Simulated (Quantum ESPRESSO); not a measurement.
# Magnetic state of CrO2 from several starts

Does CrO2 prefer parallel or opposed moments?

Program: Quantum ESPRESSO 7.5. Level of theory: PBEsol with U = 3.5 eV on Cr d (ortho-atomic projectors); plane waves with GBRV 1.5 PBEsol potentials, no spin-orbit coupling. Results are calculated unless marked as measured.

## 1. Starting point

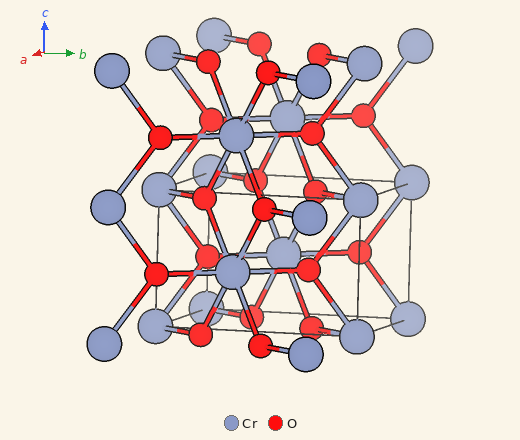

The starting structure, seen slightly off an axis (chromium light blue, oxygen red). 2×1×2 cells are drawn. Some periodic images of atoms are drawn too.

The cell comes from the Crystallography Open Database.

## 2. Run 1 (ferro ++)

The signs are those of the starting moments on the seeded atoms, the atoms that are given a moment.

pw.in reads:

```
&CONTROL
  calculation = 'scf'
  prefix = 'pwscf'
  outdir = './tmp'
  pseudo_dir = './pseudo'
  disk_io = 'nowf'
/
&SYSTEM
  ibrav = 0
  nat = 6
  ntyp = 2
  ecutwfc = 40
  ecutrho = 280
  nbnd = 39
  occupations = 'smearing'
  smearing = 'fd'
  degauss = 0.00367493
  nspin = 2
  starting_magnetization(1) = 0.2143
  starting_magnetization(2) = 0
/
&ELECTRONS
  conv_thr = 1.2d-08
  electron_maxstep = 150
  mixing_beta = 0.3
/
ATOMIC_SPECIES
Cr     51.9961 cr_pbesol_v1.5.uspp.F.UPF
O      15.9990 o_pbesol_v1.2.uspp.F.UPF
CELL_PARAMETERS angstrom
   4.4210000000    0.0000000000    0.0000000000
   0.0000000000    4.4210000000    0.0000000000
   0.0000000000    0.0000000000    2.9170000000
ATOMIC_POSITIONS crystal
Cr      0.0000000000    0.0000000000    0.0000000000
Cr      0.5000000000    0.5000000000    0.5000000000
O       0.3010000000    0.3010000000    0.0000000000
O       0.1990000000    0.8010000000    0.5000000000
O       0.6990000000    0.6990000000    0.0000000000
O       0.8010000000    0.1990000000    0.5000000000
K_POINTS automatic
6 6 6 0 0 0
HUBBARD {ortho-atomic}
U Cr-3d 3.5000
```

Started as:

```console
OMP_NUM_THREADS=1 mpirun -n 4 pw.x -nk 4 -in pw.in > pw.out
```

The program printed:

```text
Program PWSCF v.7.5 starts

     Message from routine setup:
     using ibrav=0 with symmetry is DISCOURAGED, use correct ibrav instead

     K-points division:     npool     =       4
     Subspace diagonalization in iterative solution of the eigenvalue problem:

     G-vector sticks info
     --------------------
     sticks:   dense  smooth     PW     G-vecs:    dense   smooth      PW
     Sum        1565     885    285                30497    13155    2353

     Using Slab Decomposition

     bravais-lattice index     =            0
     lattice parameter (alat)  =       8.3545  a.u.
     unit-cell volume          =     384.7460 (a.u.)^3
     number of atoms/cell      =            6
     number of atomic types    =            2
     number of electrons       =        52.00
     number of Kohn-Sham states=           39
     kinetic-energy cutoff     =      40.0000  Ry
     charge density cutoff     =     280.0000  Ry
     scf convergence threshold =      1.2E-08
     mixing beta               =       0.3000
     number of iterations used =            8  plain     mixing
     Exchange-correlation= SLA  PW   PSX  PSC
                           (   1   4  10   8   0   0   0)
     Hubbard projectors: ortho-atomic
     Hubbard parameters of DFT+U (Dudarev formulation) in eV:
     U(Cr-3d) =  3.5000

     Internal variables: lda_plus_u =T, lda_plus_u_kind = 0

     Internal variables: orbital_resolved =F, hub_pot_fix =F, apply_U = F

     celldm(1)=   8.354479  celldm(2)=   0.000000  celldm(3)=   0.000000
     celldm(4)=   0.000000  celldm(5)=   0.000000  celldm(6)=   0.000000

     crystal axes: (cart. coord. in units of alat)
               a(1) = (   1.000000   0.000000   0.000000 )
               a(2) = (   0.000000   1.000000   0.000000 )
               a(3) = (   0.000000   0.000000   0.659805 )

     reciprocal axes: (cart. coord. in units 2 pi/alat)
               b(1) = (  1.000000  0.000000  0.000000 )
               b(2) = (  0.000000  1.000000  0.000000 )
               b(3) = (  0.000000  0.000000  1.515598 )

     PseudoPot. # 1 for Cr read from file:
     cr_pbesol_v1.5.uspp.F.UPF
     Pseudo is Ultrasoft + core correction, Zval = 14.0
     Generated by new atomic code, or converted to UPF format
     Using radial grid of  857 points,  6 beta functions with:
                l(1) =   0
                l(2) =   0
                l(3) =   1
                l(4) =   1
                l(5) =   2
                l(6) =   2
     Q(r) pseudized with  8 coefficients,  rinner =    0.950   0.950   0.950
                                                       0.950   0.950

     PseudoPot. # 2 for O  read from file:
     o_pbesol_v1.2.uspp.F.UPF
     Pseudo is Ultrasoft + core correction, Zval =  6.0
     Generated by new atomic code, or converted to UPF format
     Using radial grid of  737 points,  5 beta functions with:
                l(1) =   0
                l(2) =   0
                l(3) =   1
                l(4) =   1
                l(5) =   2
     Q(r) pseudized with  8 coefficients,  rinner =    0.900   0.900   0.900
                                                       0.900   0.900

     atomic species   valence    mass     pseudopotential
     Cr               14.00    51.99610     Cr( 1.00)
     O                 6.00    15.99900     O ( 1.00)

     Starting magnetic structure
     atomic species   magnetization
     Cr              0.214
     O               0.000

     16 Sym. Ops., with inversion, found ( 8 have fractional translation)

   Cartesian axes

     site n.     atom                  positions (alat units)
         1        Cr     tau(   1) = (   0.0000000   0.0000000   0.0000000  )
         2        Cr     tau(   2) = (   0.5000000   0.5000000   0.3299027  )
         3        O      tau(   3) = (   0.3010000   0.3010000   0.0000000  )
         4        O      tau(   4) = (   0.1990000   0.8010000   0.3299027  )
         5        O      tau(   5) = (   0.6990000   0.6990000   0.0000000  )
         6        O      tau(   6) = (   0.8010000   0.1990000   0.3299027  )

     number of k points=    40  Fermi-Dirac smearing, width (Ry)=  0.0037
                       cart. coord. in units 2pi/alat
        k(    1) = (   0.0000000   0.0000000   0.0000000), wk =   0.0046296
        k(    2) = (   0.0000000   0.0000000   0.2525997), wk =   0.0092593
        k(    3) = (   0.0000000   0.0000000   0.5051994), wk =   0.0092593
        k(    4) = (   0.0000000   0.0000000  -0.7577991), wk =   0.0046296
        k(    5) = (   0.0000000   0.1666667   0.0000000), wk =   0.0185185
        [... 35 further k-points ...]

     Dense  grid:    30497 G-vectors     FFT dimensions: (  48,  48,  30)

     Smooth grid:    13155 G-vectors     FFT dimensions: (  36,  36,  24)

     Check: negative core charge=   -0.000008
     Generating pointlists ...
     new r_m :   0.1756 (alat units)  1.4670 (a.u.) for type    1
     new r_m :   0.1756 (alat units)  1.4670 (a.u.) for type    2

     Initial potential from superposition of free atoms

     starting charge      50.0000, renormalised to      52.0000

     negative rho (up, down):  2.032E-03 1.309E-03

     STARTING HUBBARD OCCUPATIONS:

     =================== HUBBARD OCCUPATIONS ===================
     ------------------------ ATOM    1 ------------------------
     Tr[ns(  1)] (up, down, total) =   3.40000  0.00000  3.40000
     Atomic magnetic moment for atom   1 =   3.40000
     [... lines left out ...]
     ------------------------ ATOM    2 ------------------------
     Tr[ns(  2)] (up, down, total) =   3.40000  0.00000  3.40000
     Atomic magnetic moment for atom   2 =   3.40000
     [... lines left out ...]
     Number of occupied Hubbard levels =    6.8000

     Atomic wfc used for Hubbard projectors are orthogonalized

     Starting wfcs are   36 randomized atomic wfcs +    3 random wfcs

     Self-consistent Calculation

     iteration #  1     ecut=    40.00 Ry     beta= 0.30
     Davidson diagonalization with overlap
     ethr =  1.00E-02,  avg # of iterations =  6.0

     =================== HUBBARD OCCUPATIONS ===================
     ------------------------ ATOM    1 ------------------------
     Tr[ns(  1)] (up, down, total) =   2.54284  0.39361  2.93646
     Atomic magnetic moment for atom   1 =   2.14923
     [... lines left out ...]
     ------------------------ ATOM    2 ------------------------
     Tr[ns(  2)] (up, down, total) =   2.54284  0.39361  2.93646
     Atomic magnetic moment for atom   2 =   2.14923
     [... lines left out ...]
     Number of occupied Hubbard levels =    5.8729

     negative rho (up, down):  1.796E-03 2.209E-03

     total energy              =    -478.77440198 Ry
     estimated scf accuracy    <       3.41819837 Ry

     total magnetization       =     4.00 Bohr mag/cell
     absolute magnetization    =     4.61 Bohr mag/cell

     iteration #  2     ecut=    40.00 Ry     beta= 0.30
     Davidson diagonalization with overlap
     ethr =  6.57E-03,  avg # of iterations =  1.7

     negative rho (up, down):  1.218E-03 2.525E-03

     total energy              =    -479.41615113 Ry
     estimated scf accuracy    <       0.73860690 Ry

     total magnetization       =     4.12 Bohr mag/cell
     absolute magnetization    =     5.97 Bohr mag/cell

     iteration #  3     ecut=    40.00 Ry     beta= 0.30
     Davidson diagonalization with overlap
     ethr =  1.42E-03,  avg # of iterations =  1.1

     negative rho (up, down):  3.729E-04 3.689E-03

     total energy              =    -479.52562653 Ry
     estimated scf accuracy    <       0.11870699 Ry

     total magnetization       =     4.00 Bohr mag/cell
     absolute magnetization    =     5.42 Bohr mag/cell

     [... further iterations left out ...]

     iteration # 11     ecut=    40.00 Ry     beta= 0.30
     Davidson diagonalization with overlap
     ethr =  9.75E-09,  avg # of iterations =  1.1

     negative rho (up, down):  0.000E+00 6.073E-03

     total energy              =    -479.56928854 Ry
     estimated scf accuracy    <       0.00000082 Ry

     total magnetization       =     4.00 Bohr mag/cell
     absolute magnetization    =     5.94 Bohr mag/cell

     iteration # 12     ecut=    40.00 Ry     beta= 0.30
     Davidson diagonalization with overlap
     ethr =  1.57E-09,  avg # of iterations =  1.6

     negative rho (up, down):  0.000E+00 6.079E-03

     total energy              =    -479.56928885 Ry
     estimated scf accuracy    <       0.00000014 Ry

     total magnetization       =     4.00 Bohr mag/cell
     absolute magnetization    =     5.94 Bohr mag/cell

     iteration # 13     ecut=    40.00 Ry     beta= 0.30
     Davidson diagonalization with overlap
     ethr =  2.68E-10,  avg # of iterations =  1.5

     negative rho (up, down):  0.000E+00 6.079E-03

     total energy              =    -479.56928908 Ry
     estimated scf accuracy    <       0.00000001 Ry

     total magnetization       =     4.00 Bohr mag/cell
     absolute magnetization    =     5.95 Bohr mag/cell

     iteration # 14     ecut=    40.00 Ry     beta= 0.30
     Davidson diagonalization with overlap
     ethr =  2.45E-11,  avg # of iterations =  1.7

     negative rho (up, down):  0.000E+00 6.078E-03

     Magnetic moment per site  (integrated on atomic sphere of radius R)
     atom   1 (R=0.176)  charge= 10.5241  magn=  1.9901
     atom   2 (R=0.176)  charge= 10.5241  magn=  1.9901
     atom   3 (R=0.176)  charge=  5.2138  magn= -0.2176
     atom   4 (R=0.176)  charge=  5.2138  magn= -0.2176
     atom   5 (R=0.176)  charge=  5.2138  magn= -0.2176
     atom   6 (R=0.176)  charge=  5.2138  magn= -0.2176

     End of self-consistent calculation

     =================== HUBBARD OCCUPATIONS ===================
     ------------------------ ATOM    1 ------------------------
     Tr[ns(  1)] (up, down, total) =   3.27746  0.77213  4.04959
     Atomic magnetic moment for atom   1 =   2.50534
     [... lines left out ...]
     ------------------------ ATOM    2 ------------------------
     Tr[ns(  2)] (up, down, total) =   3.27746  0.77213  4.04959
     Atomic magnetic moment for atom   2 =   2.50534
     [... lines left out ...]
     Number of occupied Hubbard levels =    8.0992

     [... lines left out ...]
     the Fermi energy is    10.2724 ev

!    total energy              =    -479.56928914 Ry
     estimated scf accuracy    <          4.5E-09 Ry
     smearing contrib. (-TS)   =      -0.00063738 Ry
     internal energy E=F+TS    =    -479.56865177 Ry

     The total energy is F=E-TS. E is the sum of the following terms:
     one-electron contribution =    -202.45905737 Ry
     hartree contribution      =     127.31363470 Ry
     xc contribution           =     -73.15862991 Ry
     ewald contribution        =    -331.63635336 Ry
     Hubbard energy            =       0.37175418 Ry

     total magnetization       =     4.00 Bohr mag/cell
     absolute magnetization    =     5.95 Bohr mag/cell

     convergence has been achieved in  14 iterations

=------------------------------------------------------------------------------=
   JOB DONE.
=------------------------------------------------------------------------------=
```

Run time: 53 s. Hardware: 4 MPI ranks of Arm Neoverse N1, shared host; peak memory 0.45 GiB.

Spin moment in the atom's sphere by atom:

```tsv
atom	spin moment in the atom's sphere (μB)
Cr1	1.99
Cr2	1.99
O3	-0.22
O4	-0.22
O5	-0.22
O6	-0.22
```

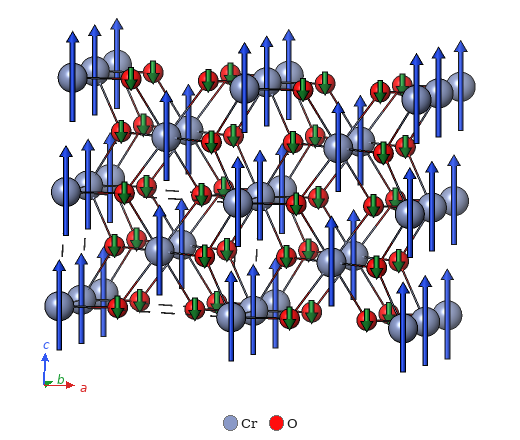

Spin moment in the atom's sphere as arrows, the longest 1.99 μB. Up and down stand for the sign. Arrows give size and sign along the axis of quantisation, drawn up and down the page. Each arrow also spans its atom, so small moments look longer than they are. The two directions have two colours. 2×2×2 cells are drawn. Some periodic images of atoms are drawn too.

This step gave:

| Quantity | Value |
| --- | --- |
| smearing term TS | 0.008672 eV |
| magnetization | 4 μB |
| absolute magnetization | 5.947 μB |
| final state | ferromagnetic |

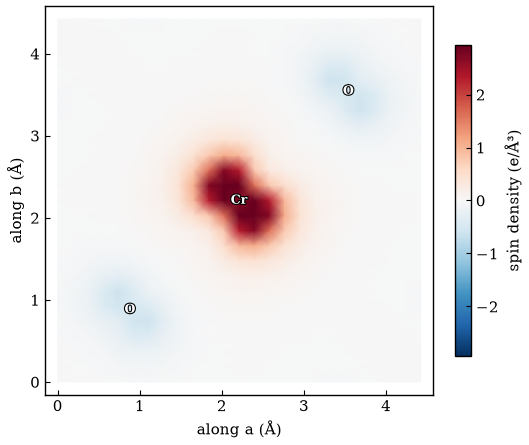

Spin density in the ab plane at fractional z = 0.000, with atoms of Cr and O within 0.2 Å of it. The map starts off the cell's origin, so that atoms lie inside it.

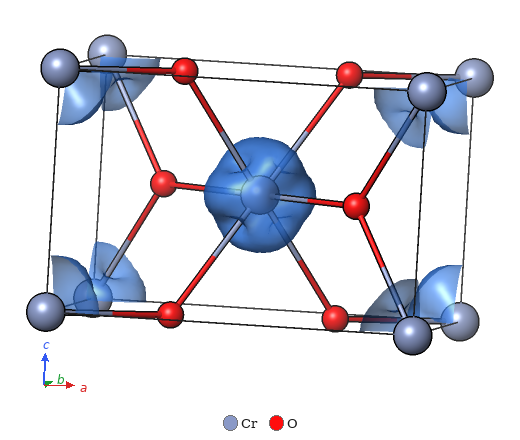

Surface of spin density = 0.6 e/Å³, which holds about 50 % of the integral of its size.

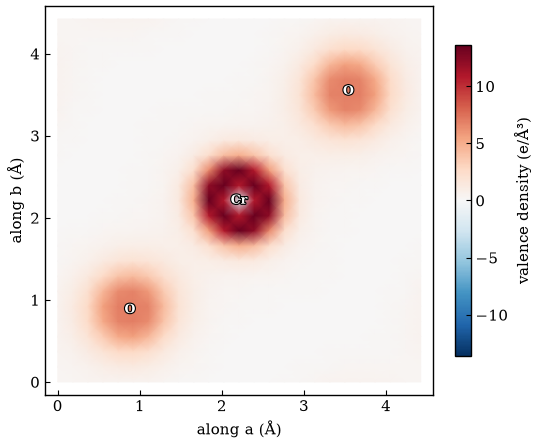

Valence density in the ab plane at fractional z = 0.000, with atoms of Cr and O within 0.2 Å of it. It is the smooth field of the valence electrons, not physical close to the nuclei. The map starts off the cell's origin, so that atoms lie inside it.

[end of part 1 of 2]

[Logs and program files are shortened in this print: banners, set-up blocks, solver, clock and traceback lines can be left out without a mark of their own.]

[Logs are printed without paths, hosts, clocks, repeated set-up lines and the standing remarks that a program may print on its own settings, such as how far it seeks lower states.]

[Hosts, paths, dates, database ids (printed as entryN), source tags and the programs' standing remarks are cut or masked in the printed files.]

[Where a cell is said to come from a database of computed structures, the database is the Materials Project.]
